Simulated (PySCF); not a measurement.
EPR calculation, with input and output: SiHCl2

System: SiHCl2, multiplicity 2.
Method: UKS B3LYP, pcH-1 on Cl H Si, non-relativistic, mean-field spin-orbit, GIAO (PySCF 2.14.0).

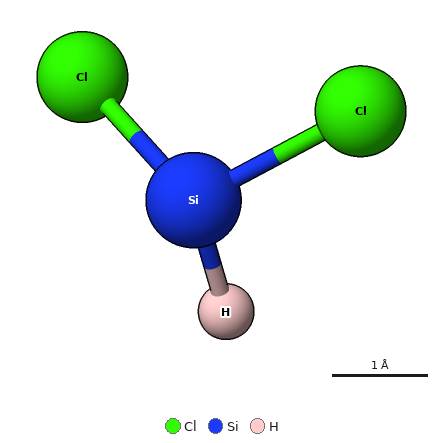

Figure 1. The structure as given in the input (ball-and-stick view, seen at a tilt). Bond lengths as drawn: Cl–Si 2.06 Å and H–Si 1.50 Å.

Results in brief

- outcome: converged
- total energy: −1210.557745 hartree
- ⟨S²⟩: 0.752
- isotropic g: 2.0067
- hardware: 1 CPU thread, shared host
- wall time: 20 s
- peak memory: 0.42 GiB

Input file
```
{"job": {"kind": "epr", "basis": "pcH-1"}, "charge": 0, "multiplicity": 2}
Cl    -1.574487     1.198201    -0.023336
Si    -0.003716    -0.137879     0.014748
Cl     1.771209     0.869116    -0.280790
H     -0.180411    -1.106546    -1.112718
```

The first line tells a small driver script what to run in PySCF; the rest is the geometry in Å.

Launched with:
```bash
OMP_NUM_THREADS=1 python <driver script> task.json out
```

What the program printed
```
UKS, coarse grid
  cycle   1  E = -1210.52011263  |g| = 2.92e-01
  cycle   2  E = -1210.48822537  |g| = 3.63e-01
  cycle   3  E = -1210.55712757  |g| = 4.38e-02
  cycle   4  E = -1210.55778501  |g| = 5.25e-03
  cycle   5  E = -1210.55780176  |g| = 2.15e-03
  cycle   6  E = -1210.55780502  |g| = 4.75e-04
UKS, final grid
  cycle   1  E = -1210.55774456  |g| = 3.85e-04
  cycle   2  E = -1210.55774459  |g| = 3.29e-04
  cycle   3  E = -1210.55774464  |g| = 4.09e-05
  cycle   4  E = -1210.55774464  |g| = 2.00e-05
internal stability: stable
E = -1210.55774464 Eh   <S^2> = 0.7515 (exact 0.7500)
g shifts (ppm)      1          2          3
  rmc          -189       -189       -189
  gc              7         61         60
  oz_so          34       6514       6950
  total        -149       6385       6821
hyperfine (MHz)  atom isotope    a_iso     a_fc   dipolar eigenvalues
    0  35Cl      20.66      20.02    -21.91    -20.57     42.48
    1  29Si    -862.04    -862.68   -142.00     69.87     72.12
    2  35Cl      20.46      19.82    -21.87    -20.53     42.40
    3    1H     186.56     186.53     -6.04     -0.67      6.71
```

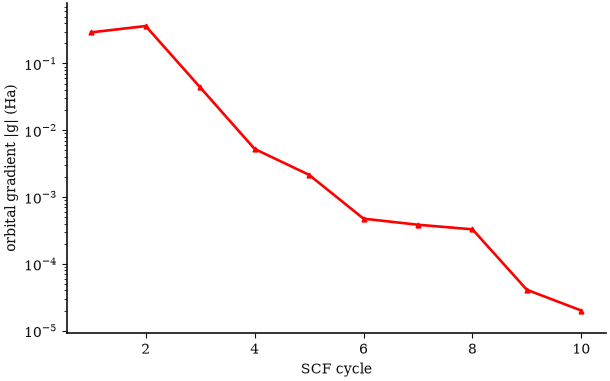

Figure 2. Convergence of the self-consistent field: orbital gradient |g| against the SCF cycle. All cycles printed in the log are drawn one after another.

Hardware: one thread of Arm Neoverse V2. The machine was shared with other jobs.
